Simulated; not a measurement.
```sh
dft run in.yaml --threads 2 --pin off --events-out ev --progress --plain --max-ram 4352MiB
```

```yaml
crystal:
  periodic: [false, false, false]
  atoms:
    - {symbol: O, position_ang: [1.670793, 0.531899, 2.025602]}
    - {symbol: B, position_ang: [0.836043, 0.669372, 1.163120]}
    - {symbol: C, position_ang: [-0.196004, 0.736787, 0.058927]}
    - {symbol: Al, position_ang: [-0.373129, -1.033824, -0.791613]}
    - {symbol: H, position_ang: [0.119307, 1.473615, -0.686133]}
    - {symbol: H, position_ang: [-1.158499, 1.040979, 0.481439]}
    - {symbol: H, position_ang: [0.548831, -1.374328, -2.030776]}
    - {symbol: H, position_ang: [-1.447353, -2.044489, -0.220568]}
basis:
  gaussian: {orbitals: def2-TZVPP}
hamiltonian: {xc: pbe0, dispersion: d4}
output: {orbitals: {seedname: orbitals}}
```

Work out the structure from the coordinates.

Formula CH4AlBO. SMILES: `O=B[CH2][AlH2]`. The point group is Cs. Coordination: 1 B linear; 1 C tetrahedral; 1 Al trigonal planar.

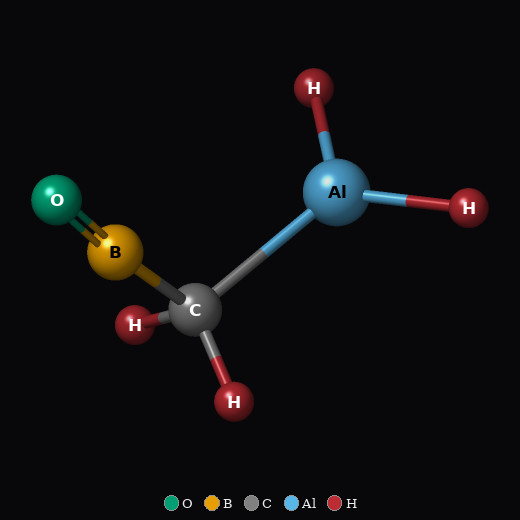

Timing: the PBE0-D4/def2-TZVPP run behind this (8 atoms in its input) took 2.7 s of wall time on 2 threads of Arm Neoverse V2. The host was shared, so the time is rough. The program was a development build.
